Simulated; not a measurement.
# CaTiO3 (model cell, started as cubic perovskite with Ti in the octahedra): following an unstable mode

Wanted: the energy along a soft mode of CaTiO3 (model cell, started as cubic perovskite with Ti in the octahedra) and the structure at the end.

Method: DFT LDA, scalar-relativistic, plane waves, PAW; PAW set soft_1.

### Step 1. Set-up

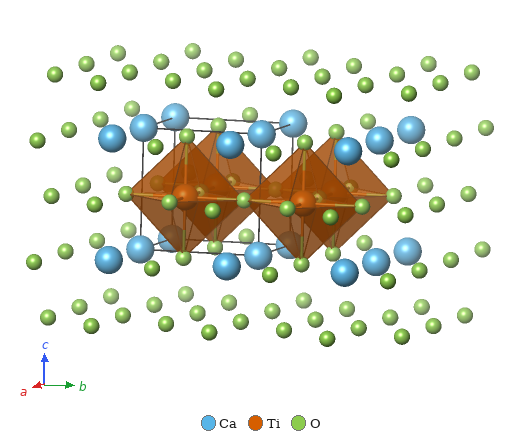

The cell as given, slightly off an axis (calcium blue, titanium orange, oxygen green). 2×2×1 cells are drawn. Some periodic images of atoms are drawn too.

### Step 2. Response at finite wavevector

The cell comes from relaxations at this level that are not shown. Stability and thermal properties need the whole zone. Linear response on a 4×4×4 q mesh gives force constants as far as a supercell of that size would, and the tensors from the zone-centre run are typed in so that the long-range dipole term is interpolated apart.

File input.yaml:

```yaml
crystal:
  lattice:
    - [3.8043919271, 0.0, 0.0]
    - [0.0, 3.8043919271, 0.0]
    - [0.0, 0.0, 3.8043919271]
  atoms:
    - { symbol: Ca, position: [0.0, 0.0, 0.0] }
    - { symbol: Ti, position: [0.5, 0.5, 0.5] }
    - { symbol: O, position: [0.5, 0.5, 0.0] }
    - { symbol: O, position: [0.5, 0.0, 0.5] }
    - { symbol: O, position: [0.0, 0.5, 0.5] }
kpoints:
  mp_grid: { grid: [8, 8, 8] }
hamiltonian:
  xc: lda
  pseudopotentials: { kind: paw, paw: { folder: soft_1 }, xc_functional: pbe }
scf:
  occupations: { method: fixed }
output:
  eigenvalues: true
phonons:
  method: dfpt
  qmesh: [4, 4, 4]
  temperatures: { t_max: 1000, t_step: 50 }
  qpath:
    path:
      - [[0.0, 0.0, 0.0], [0.0, 0.5, 0.0], [0.5, 0.5, 0.0], [0.0, 0.0, 0.0], [0.5, 0.5, 0.5], [0.0, 0.5, 0.0]]
      - [[0.5, 0.5, 0.5], [0.5, 0.5, 0.0]]
    npoints: 10
  non_analytic_term:
    high_frequency_dielectric_tensor: [[6.2836, 0.0, 0.0], [0.0, 6.2836, 0.0], [0.0, 0.0, 6.2836]]
    born_effective_charges:
      - { species: Ca, tensor: [[2.5814, 0.0, 0.0], [0.0, 2.5814, 0.0], [0.0, 0.0, 2.5814]] }
      - { species: Ti, tensor: [[7.278, 0.0, 0.0], [0.0, 7.278, 0.0], [0.0, 0.0, 7.278]] }
      - { species: O, tensor: [[-2.0488, 0.0, 0.0], [0.0, -2.0488, 0.0], [0.0, 0.0, -5.7617]] }
      - { species: O, tensor: [[-2.0488, 0.0, 0.0], [0.0, -5.7617, 0.0], [0.0, 0.0, -2.0488]] }
      - { species: O, tensor: [[-5.7617, 0.0, 0.0], [0.0, -2.0488, 0.0], [0.0, 0.0, -2.0488]] }
    source: "zone-centre run at this cell"
```

Run with:

```sh
$ dft run input.yaml --threads 4 --pin off --max-ram 16384MiB --backend cpu --events-out ev --progress --plain --runs-dir out
```

Numbers of over 12 decimals in the logs are rounded to 6 here.

Log:

```text
Engine: dft, x86_64-unknown-linux-gnu
Pseudopotentials: kind: paw
Pseudopotential: Ca, paw, valence charge 10, recommended cutoff 420 eV (normal), soft_1/Ca.paw
Pseudopotential: Ti, paw, valence charge 12, recommended cutoff 420 eV (normal), soft_1/Ti.paw
Pseudopotential: O, paw, valence charge 6, recommended cutoff 420 eV (normal), soft_1/O.paw
Functional definition: SPW92
  exchange = slater_x
  correlation = pw_c
Crystal: 5 atoms, lattice volume = 55.062 Å³
Basis set: ecut = 420 eV, 1045 PW (Γ), exchange–correlation on 54×54×54 points (8 copies of the dense FFT grid, shifted against one another)
Bands: 25, of which v1, the nominal top of the filled ones, is band 20 counted from 1 (19 counted from 0)
Symmetry: 48 space group operations
k-points: 35 of 512
Non-local potential: Ca, projectors of the file, l = 0: 3, l = 1: 2, l = 2: 2
Non-local potential: Ti, projectors of the file, l = 0: 3, l = 1: 2, l = 2: 3, l = 3: 1
Non-local potential: O, projectors of the file, l = 0: 2, l = 1: 2, l = 2: 1
PAW form: soft (Blöchl's): semilocal exchange-correlation on the pseudo side does not see the compensation charge
PAW frozen core: Ca, regenerated for the run's functional, and the local potential with it (the file was generated under x = pbe(κ = 0.804, μ = 0.219515), c = pbe(β = 0.066725))
PAW frozen core: Ti, regenerated for the run's functional, and the local potential with it (the file was generated under x = pbe(κ = 0.804, μ = 0.219515), c = pbe(β = 0.066725))
PAW frozen core: O, regenerated for the run's functional, and the local potential with it (the file was generated under x = pbe(κ = 0.804, μ = 0.219515), c = pbe(β = 0.066725))
PAW one-centre angular grid: Ca, 110 points (default); XC on 64 Gauss nodes
PAW one-centre angular grid: Ti, 590 points (default); XC on 64 Gauss nodes
PAW one-centre angular grid: O, 110 points (default); XC on 64 Gauss nodes
Initial density: superposition of atomic densities (chi_scale 0.1, normalization cell, long waves kept (reshape's long-wave potential 0.00 eV rms))
Initial wavefunctions: pseudopotential atomic-orbital guess
Functional: x = slater, c = lda
SCF iter   1: F=—  HF=-5897.709181 eV  |F-HF|=—  |Δ(HF+E_count)|=         —  Δρ=5.63e-2  dr2=1.43e0  ethr=3.10e-3  ⟨swp⟩=4.7  Hψ=3507  notcnv=0  defer=54
preconditioner: auto → Resta (q_TF=auto, 2.587 Å⁻¹)  ε∞=5.1  [insulator: Δε(μ)=1.838 eV  Ē_g=13.564 eV  n_scr=18 (ndim 8)  ℏωp=27.4 eV  f_vac=0.000  ε∞_Penn≈5.1]
SCF iter   2: F=—  HF=-5897.389362 eV  |F-HF|=—  |Δ(HF+E_count)|=   3.20e-1  Δρ=2.76e-2  dr2=3.66e-1  ethr=3.10e-3  ⟨swp⟩=2.3  Hψ=1786  notcnv=0  defer=67
SCF iter   3: F=—  HF=-5897.331494 eV  |F-HF|=—  |Δ(HF+E_count)|=   5.79e-2  Δρ=1.29e-2  dr2=6.88e-2  ethr=9.15e-4  ⟨swp⟩=2.8  Hψ=1933  notcnv=0  defer=81
SCF iter   4: F=—  HF=-5897.322332 eV  |F-HF|=—  |Δ(HF+E_count)|=   9.16e-3  Δρ=6.20e-3  dr2=1.90e-2  ethr=1.72e-4  ⟨swp⟩=2.8  Hψ=1420  notcnv=0  defer=86
SCF iter   5: F=—  HF=-5897.319412 eV  |F-HF|=—  |Δ(HF+E_count)|=   2.92e-3  Δρ=1.76e-3  dr2=1.42e-3  ethr=4.76e-5  ⟨swp⟩=2.7  Hψ=1256  notcnv=0  defer=95
SCF iter   6: F=—  HF=-5897.319327 eV  |F-HF|=—  |Δ(HF+E_count)|=   8.57e-5  Δρ=3.82e-4  dr2=6.84e-5  ethr=3.55e-6  ⟨swp⟩=2.1  Hψ=1242  notcnv=0  defer=97
SCF iter   7: F=—  HF=-5897.319339 eV  |F-HF|=—  |Δ(HF+E_count)|=   1.21e-5  Δρ=5.79e-5  dr2=1.71e-6  ethr=1.71e-7  ⟨swp⟩=2.3  Hψ=1395  notcnv=0  defer=66
SCF iter   8: F=—  HF=-5897.319335 eV  |F-HF|=—  |Δ(HF+E_count)|=   3.33e-6  Δρ=6.47e-6  dr2=1.85e-8  ethr=4.29e-9  ⟨swp⟩=2.8  Hψ=1637  notcnv=0  defer=59
SCF iter   9: F=—  HF=-5897.319335 eV  |F-HF|=—  |Δ(HF+E_count)|=   5.31e-9  Δρ=1.09e-6  dr2=5.55e-10  ethr=4.62e-11  ⟨swp⟩=2.5  Hψ=1472  notcnv=0  defer=59
SCF iter  10: F=—  HF=-5897.319335 eV  |F-HF|=—  |Δ(HF+E_count)|=  7.64e-11  Δρ=2.09e-7  dr2=1.25e-11  ethr=1.39e-12  ⟨swp⟩=2.0  Hψ=1250  notcnv=0  defer=59
SCF iter  11: F=-5897.319335 eV  HF=-5897.319335 eV  |F-HF|=0.00e0  |Δ(HF+E_count)|=  1.82e-12  Δρ=2.21e-8  dr2=4.35e-13  ethr=1.00e-12  ⟨swp⟩=10.9  Hψ=4939  notcnv=0
SCF 1 converged in 11 iterations: F = -5897.319335 eV  dr2 = 4.35e-13
  greatest PAW one-centre occupation: 0.998 electrons in one spin orbital (limit 2), on the Ti atom at site 1 (counted from 0), in its partial waves of l = 0
NSCF: frozen V_eff on 35 k-points
NSCF: frozen V_eff on 125 k-points
DFPT response loops at q = (0, 0, 0) (fractional): preconditioner auto → none (the input reference at scf.mixing.eps_inf says where Resta's filter doesn't serve); β = 0.50; Broyden in place of MSR1
NSCF: frozen V_eff on 400 k-points
DFPT response loops at q = (0, 0, 0.25) (fractional): preconditioner auto → Resta (q_TF=auto, 2.587 Å⁻¹)  ε∞=5.6 (no band partly filled); β = 1.00, the filter's whole step (`scf.mixing.beta` (0.50) is not read by the response loops at its default; to damp them type it under 1.00, their step now; it binds the ground state too); Broyden in place of MSR1
NSCF: frozen V_eff on 250 k-points
DFPT response loops at q = (0, 0, -0.5) (fractional): mixed as the last ones told, above
NSCF: frozen V_eff on 640 k-points
DFPT response loops at q = (0, 0.25, 0.25) (fractional): mixed as the last ones told, above
NSCF: frozen V_eff on 400 k-points
DFPT response loops at q = (0, 0.25, -0.5) (fractional): mixed as the last ones told, above
NSCF: frozen V_eff on 250 k-points
DFPT response loops at q = (0, -0.5, -0.5) (fractional): mixed as the last ones told, above
NSCF: frozen V_eff on 1024 k-points
DFPT response loops at q = (0.25, 0.25, 0.25) (fractional): mixed as the last ones told, above
NSCF: frozen V_eff on 640 k-points
DFPT response loops at q = (0.25, 0.25, -0.5) (fractional): mixed as the last ones told, above
NSCF: frozen V_eff on 400 k-points
DFPT response loops at q = (0.25, -0.5, -0.5) (fractional): mixed as the last ones told, above
NSCF: frozen V_eff on 250 k-points
DFPT response loops at q = (-0.5, -0.5, -0.5) (fractional): mixed as the last ones told, above
SCF converged after 11 iterations
Free energy (F): -5897.319335 eV
Harris-Foulkes:  -5897.319335 eV  (|F-HF|=0.00e0)
Internal energy: -5897.319335 eV  (E = F + TS)
E sigma→0 (E₀):  -5897.319335 eV
Fermi energy:    9.538776 eV
--- Per-component energies (eV) ---
  E_band       = -265.887298
  E_kinetic    = 1040.391527
  E_local      = -2458.688054  (includes V_loc(G=0)·N_el)
  E_nonlocal   = 318.126515
  E_hartree    = 895.983736
  E_xc         = -456.045077
  E_vxc        = -579.125250  (∫ρ·V_xc dr)
  E_paw        = -2270.226802  (= ΣΔE_a)
  E_vpaw       = -378.561860  (= ΣTr[D̂ρ^β])
  E_aug_tail   = 0.002372  (compensation charges beyond the density's cutoff)
  E_ewald      = -2967.763434
  E_core_change = 0.899881  (= ΣΔE_core)
  E_smearing   = -0.000000  (= −TS)
  E_closure    = -0.000000  (closes the sum)
  Σ components = -5897.319335   (vs F -5897.319335, Δ=0.00e0)
--- Band table (eV; the first three rows and the last of 35) ---
  k-point 0: bands = [... 16 lower, 8.2577, 9.1219, 9.1219, 9.1219, 11.4245, 11.4245, 11.4245, 14.0640, ... 1 higher]
  k-point 1: bands = [... 16 lower, 8.1034, 8.5770, 9.0264, 9.0264, 11.4557, 11.8323, 11.8323, 14.2555, ... 1 higher]
  k-point 2: bands = [... 16 lower, 7.5827, 7.7706, 8.9087, 8.9087, 11.5337, 12.6522, 12.6522, 14.4287, ... 1 higher]
  k-point 34: bands = [... 16 lower, 5.0008, 9.5388, 9.5388, 9.5388, 14.3907, 14.3907, 14.3907, 15.3618, ... 1 higher]
--- Phonons (Γ-DFPT): 4 representative perturbations + reference (Σ response iterations 12) ---
  ASR residual: 1.626e-5 → 0.000e0 eV/Å²; symmetrization residual: 4.369e-6 eV/Å²
  ASR residual per site (eV/Å²): 2.24e-6 3.47e-6 1.63e-5 1.63e-5 1.63e-5
  Γ frequencies (cm⁻¹): -146.79 -146.79 -146.79 0.00 0.00 0.00 131.11 131.11 131.11 185.25 185.25 185.25 614.82 614.82 614.82
--- Phonons (arbitrary-q DFPT): 10 irreducible q on the 4×4×4 mesh ---
  q = [0.0000, 0.0000, 0.0000] (star 1, of the zone-centre solve; hermiticity 4.94e-7, symmetrization 3.79e-13): -146.79 -146.79 -146.79 -0.00 0.00 0.00 131.11 131.11 131.11 185.25 185.25 185.25 614.82 614.82 614.82
  q = [0.0000, 0.0000, 0.2500] (star 6, 9 solved perturbations in 1560 linear systems a pass and spin channel, the states on 200 of 512 k-point pairs; hermiticity 2.49e-7, symmetrization 5.79e-14): -100.45 -100.45 71.00 71.00 159.38 162.13 162.13 174.42 220.01 221.56 221.56 477.58 606.06 606.06 854.60
  q = [0.0000, 0.0000, -0.5000] (star 3, 9 solved perturbations in 975 linear systems a pass and spin channel, the states on 125 of 512 k-point pairs; hermiticity 1.27e-7, symmetrization 2.63e-13): 39.07 39.07 73.20 73.20 139.87 139.87 202.56 204.37 269.55 284.77 284.77 538.64 595.87 595.87 838.57
  q = [0.0000, 0.2500, 0.2500] (star 12, 9 solved perturbations in 2460 linear systems a pass and spin channel, the states on 320 of 512 k-point pairs; hermiticity 2.96e-7, symmetrization 2.59e-14): -108.23 -48.60 23.13 101.99 135.56 182.27 207.01 207.63 225.16 322.17 373.25 474.71 597.14 622.05 875.28
  q = [0.0000, 0.2500, -0.5000] (star 12, 15 solved perturbations on 200 of 512 k-point pairs; hermiticity 1.37e-7, symmetrization 6.05e-15): -117.20 45.89 60.47 60.60 134.27 194.88 210.35 240.83 282.65 389.82 394.48 525.86 586.75 614.76 870.44
  q = [0.0000, -0.5000, -0.5000] (star 3, 9 solved perturbations in 975 linear systems a pass and spin channel, the states on 125 of 512 k-point pairs; hermiticity 1.15e-7, symmetrization 3.87e-14): -209.26 -28.14 -28.14 76.69 134.96 236.81 236.81 280.38 280.38 443.09 505.46 505.46 576.08 607.05 882.65
  q = [0.2500, 0.2500, 0.2500] (star 8, 4 solved perturbations in 1376 linear systems a pass and spin channel, the states on 512 of 512 k-point pairs; hermiticity 1.84e-7, symmetrization 1.87e-13): -96.12 -94.82 -94.82 72.63 72.63 91.31 304.62 308.11 308.11 372.24 372.24 470.71 610.27 610.27 894.76
  q = [0.2500, 0.2500, -0.5000] (star 12, 9 solved perturbations in 2460 linear systems a pass and spin channel, the states on 320 of 512 k-point pairs; hermiticity 1.34e-7, symmetrization 3.19e-14): -137.82 -101.74 -81.90 67.70 72.47 98.24 304.35 322.23 381.74 385.74 410.91 511.13 597.49 604.69 895.37
  q = [0.2500, -0.5000, -0.5000] (star 6, 9 solved perturbations in 1560 linear systems a pass and spin channel, the states on 200 of 512 k-point pairs; hermiticity 1.58e-7, symmetrization 1.86e-14): -215.18 -124.36 -124.36 86.71 86.71 88.60 326.35 376.87 376.87 436.03 487.95 487.95 587.63 593.14 905.77
  q = [-0.5000, -0.5000, -0.5000] (star 1, 4 solved perturbations in 350 linear systems a pass and spin channel, the states on 125 of 512 k-point pairs; hermiticity 7.19e-8, symmetrization 3.10e-13): -221.15 -221.15 -221.15 95.35 95.35 95.35 428.94 428.94 428.94 458.18 458.18 458.18 577.70 577.70 918.26
  sum rule: each row above includes the acoustic sum rule's correction from the zone centre's row sums; it moved no ω² by more than (0.53 cm⁻¹)²
  mesh force constants: q→R imaginary residual 1.33e-18; ASR residual 1.626e-5 → 0.000e0 eV/Å²; symmetrization residual 2.487e-14 eV/Å²
  interpolated dispersion: 63 rows × 15 modes
  density of states and harmonic sums: on the 16×16×16 q-mesh, interpolated from the force constants of a 4×4×4 supercell (with the dipole–dipole term of supplied tensors)
  largest difference from the sums on the solved wave vectors: F 6.71e-3 eV, S 1.09e-5 and C_V 6.04e-6 eV/K
  zero-point energy: 0.279683 eV/cell   skipped modes (ω ≤ 0): 364, of them read as no rigid motion or as one in doubt: 361 (2.197e0 modes/cell left out, lowest -221.15 cm⁻¹)   left out of the sums: 1.46e-1 of the cell's modes: C_V's classical limit lies that fraction below 3 k_B per atom; for a crystal, a wire or a layer, F and S can be off by more, and a phonons.interpolated_qmesh denser along its periods is the remedy for the sampling
```

Wall time 2.9 min (4 threads of AMD EPYC 9R45, shared host); peak memory 2 GiB; 11 min of CPU time.

Numbers from this step:

- gap on the k-mesh: 1.886 eV
- volume per atom: 11.01 Å³
- sum-rule residual before enforcement: 1.63e-5 eV/Å²
- lowest frequency on the path: -221.1 cm⁻¹
- point group: m-3m
- highest frequency on the path or at a solved wavevector: 918.3 cm⁻¹
- highest optical mode at the zone centre (no LO-TO term): 614.8 cm⁻¹
- lowest optical zone-centre mode: -146.8 cm⁻¹
- lowest mode on the q mesh (acoustic modes at Γ apart): -221.2 cm⁻¹

Frequencies (cm⁻¹) solved at each irreducible wavevector; negative means imaginary. Frequencies by wavevector, by row:

| q in reciprocal lattice units | star | mode 1 | mode 2 | mode 3 | mode 4 | mode 13 | mode 14 | mode 15 |
| --- | --- | --- | --- | --- | --- | --- | --- | --- |
| 0 0 0 | 1 | -146.8 | -146.8 | -146.8 | 0 | 614.8 | 614.8 | 614.8 |
| 0 0 0.25 | 6 | -100.5 | -100.5 | 71 | 71 | 606.1 | 606.1 | 854.6 |
| 0 0 -0.5 | 3 | 39.1 | 39.1 | 73.2 | 73.2 | 595.9 | 595.9 | 838.6 |
| 0 0.25 0.25 | 12 | -108.2 | -48.6 | 23.1 | 102 | 597.1 | 622 | 875.3 |
| 0 0.25 -0.5 | 12 | -117.2 | 45.9 | 60.5 | 60.6 | 586.8 | 614.8 | 870.4 |
| 0 -0.5 -0.5 | 3 | -209.3 | -28.1 | -28.1 | 76.7 | 576.1 | 607 | 882.6 |
| 0.25 0.25 0.25 | 8 | -96.1 | -94.8 | -94.8 | 72.6 | 610.3 | 610.3 | 894.8 |
| 0.25 0.25 -0.5 | 12 | -137.8 | -101.7 | -81.9 | 67.7 | 597.5 | 604.7 | 895.4 |
| 0.25 -0.5 -0.5 | 6 | -215.2 | -124.4 | -124.4 | 86.7 | 587.6 | 593.1 | 905.8 |
| -0.5 -0.5 -0.5 | 1 | -221.2 | -221.2 | -221.2 | 95.3 | 577.7 | 577.7 | 918.3 |

Interpolated from a 4×4×4 q mesh, with the LO-TO term (at Γ the limit along the path; where Γ stands inside the path, tables give the limit on arrival). The phonon branches at the labelled points (cm⁻¹):

| point | branch 1 | branch 2 | branch 3 | branch 4 | branch 12 | branch 13 | branch 14 | branch 15 |
| --- | --- | --- | --- | --- | --- | --- | --- | --- |
| Γ | -147 | -147 | 0 | 0 | 430 | 615 | 615 | 859 |
| X | 39 | 39 | 73 | 73 | 539 | 596 | 596 | 839 |
| M | -209 | -28 | -28 | 77 | 506 | 576 | 607 | 883 |
| Γ | -147 | -147 | 0 | 0 | 430 | 615 | 615 | 859 |
| R | -221 | -221 | -221 | 95 | 458 | 578 | 578 | 918 |
| X | 39 | 39 | 73 | 73 | 539 | 596 | 596 | 839 |
| jump to R | -221 | -221 | -221 | 95 | 458 | 578 | 578 | 918 |
| M | -209 | -28 | -28 | 77 | 506 | 576 | 607 | 883 |

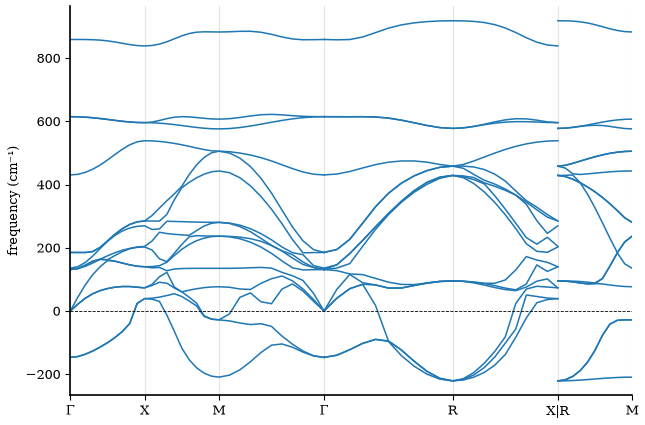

Phonon branches along the path.

Symmetry leaves 10 wavevectors to solve. The lowest mode among them, the acoustic zeros apart, lies at q = (-0.5, -0.5, -0.5) and is imaginary, 221.2i cm⁻¹, so the energy falls along it.

### Step 3. The mode frozen in, largest atomic shift 0 Å

The mode followed lies at q = (0.25, -0.5, -0.5) with frequency 215.2i cm⁻¹, one of the unstable modes though not the softest. At small amplitude the distorted cell has space group no. 140 by a symmetry search on the positions. The undistorted cell that holds it gives the zero of energy on the same k mesh.

System of this step: CaTiO3 (model cell, started as cubic perovskite with Ti in the octahedra). It takes space group Pm-3m (No. 221, cubic). Conventional cell: a = 3.804 Å, b = 3.804 Å, c = 3.804 Å, α = 90.00°, β = 90.00°, γ = 90.00°. Ca has 12 O at 2.69 Å nearest. Nearest to Ti lie 6 O at 1.90 Å. Nearest to O lie 2 Ti at 1.90 Å and 4 Ca at 2.69 Å. Nearest to O lie 2 Ti at 1.90 Å and 4 Ca at 2.69 Å. Farther neighbours and most contacts between anions are not listed.

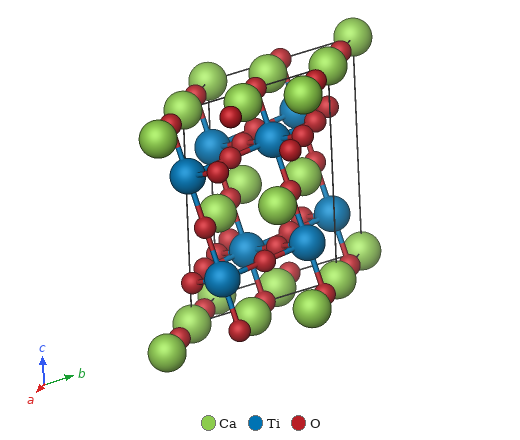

The cell of this step (calcium green, titanium blue, oxygen red). 2×1×1 cells are drawn. Some periodic images of atoms are drawn too.

File input.yaml:

```yaml
crystal:
  lattice:
    - [0.0, -3.8043919271, -3.8043919271]
    - [0.0, -3.8043919271, 3.8043919271]
    - [-7.6087838542, -3.8043919271, 0.0]
  atoms:
    - { symbol: Ca, position: [0.75, 0.75, 0.5] }
    - { symbol: Ca, position: [0.25, 0.25, 0.5] }
    - { symbol: Ca, position: [0.5, 0.5, 0.0] }
    - { symbol: Ca, position: [0.0, 0.0, 0.0] }
    - { symbol: Ti, position: [0.375, 0.875, 0.25] }
    - { symbol: Ti, position: [0.875, 0.375, 0.25] }
    - { symbol: Ti, position: [0.125, 0.625, 0.75] }
    - { symbol: Ti, position: [0.625, 0.125, 0.75] }
    - { symbol: O, position: [0.625, 0.625, 0.25] }
    - { symbol: O, position: [0.125, 0.125, 0.25] }
    - { symbol: O, position: [0.375, 0.375, 0.75] }
    - { symbol: O, position: [0.875, 0.875, 0.75] }
    - { symbol: O, position: [0.625, 0.125, 0.25] }
    - { symbol: O, position: [0.125, 0.625, 0.25] }
    - { symbol: O, position: [0.375, 0.875, 0.75] }
    - { symbol: O, position: [0.875, 0.375, 0.75] }
    - { symbol: O, position: [0.25, 0.75, 0.5] }
    - { symbol: O, position: [0.75, 0.25, 0.5] }
    - { symbol: O, position: [0.0, 0.5, 0.0] }
    - { symbol: O, position: [0.5, 0.0, 0.0] }
kpoints:
  mp_grid: { grid: [6, 6, 6] }
hamiltonian:
  xc: lda
  pseudopotentials: { kind: paw, paw: { folder: soft_1 }, xc_functional: pbe }
scf:
  occupations: { method: gaussian, width: 0.02 }
output:
  forces: true
  stress: true
  eigenvalues: true
```

Log:

```text
[...]
Crystal: 20 atoms, lattice volume = 220.250 Å³
Basis set: ecut = 420 eV, 4281 PW (Γ)
Bands: 100, of which v1, the nominal top of the filled ones, is band 80 counted from 1 (79 counted from 0)
Symmetry: 64 space group operations
[...]
k-points: 30 of 216
[...]
k-point 0: bands = [... 76 lower, 9.1218, 9.1219, 9.4837, 9.4837, 11.4245, 11.4245, 11.4245, 11.6518, ... 9 higher]
  k-point 1: bands = [... 76 lower, 9.1745, 9.1745, 9.4569, 9.5110, 11.4387, 11.6193, 11.6193, 11.6354, ... 9 higher]
  k-point 2: bands = [... 76 lower, 9.4371, 9.4449, 9.4449, 9.5312, 11.4781, 11.5915, 12.0894, 12.0894, ... 9 higher]
  k-point 29: bands = [... 76 lower, 8.6096, 8.7066, 9.1593, 9.3656, 11.8198, 12.2359, 13.2183, 13.5531, ... 9 higher]
[key lines of the parts left out:]
SCF converged after 8 iterations
Free energy (F): -23589.277021 eV
Fermi energy:    10.481652 eV
P = ⅓ Tr σ = -0.0037 GPa (-0.037 kbar)
```

The job ended after 4.4 s (4 threads; peak memory 1.1 GiB; 17 s of CPU time).

This step gave:

| Quantity | Value |
| --- | --- |
| pressure | -0.003652 GPa |
| energy from the undistorted cell | 0 meV/atom |

At this level the gap is 1.89 eV on the k-mesh of the self-consistent run, which can miss the band edges.

[end of part 1 of 3]

[Logs are printed without paths, hosts, clocks, repeated set-up lines and the standing remarks that a program may print on its own settings, such as how far it seeks lower states.]

[Hosts, paths, dates, database ids (printed as entryN), source tags and the programs' standing remarks are cut or masked in the printed files.]
